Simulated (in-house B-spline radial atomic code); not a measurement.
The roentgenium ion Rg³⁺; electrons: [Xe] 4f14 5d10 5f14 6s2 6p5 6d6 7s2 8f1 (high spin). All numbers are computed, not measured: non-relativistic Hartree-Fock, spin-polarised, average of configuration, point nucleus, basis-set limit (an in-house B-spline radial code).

Wanted: the radial probability densities P² of 6p up, 6d up and 8f up.

6p up: outer maximum at 1.16 bohr, ⟨r⟩ = 1.26 bohr, 4 nodes, eigenvalue −115.3 eV; 6d up: outer maximum at 1.34 bohr, ⟨r⟩ = 1.50 bohr, 3 nodes, eigenvalue −65.5 eV; 8f up: outer maximum at 11.0 bohr, ⟨r⟩ = 10.3 bohr, 4 nodes, eigenvalue −6.98 eV.

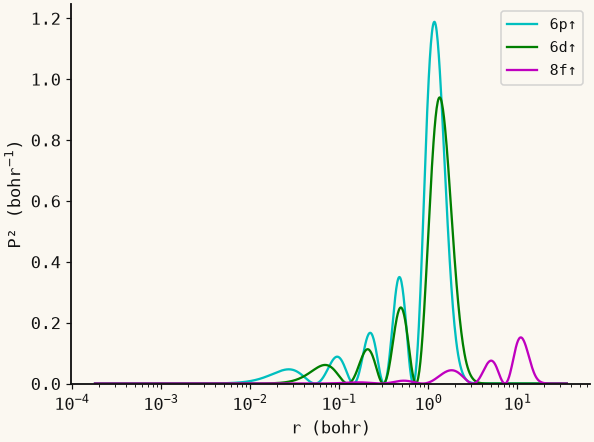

Cost: the run behind this needed 0.36 s of wall time on one thread (processor not recorded).
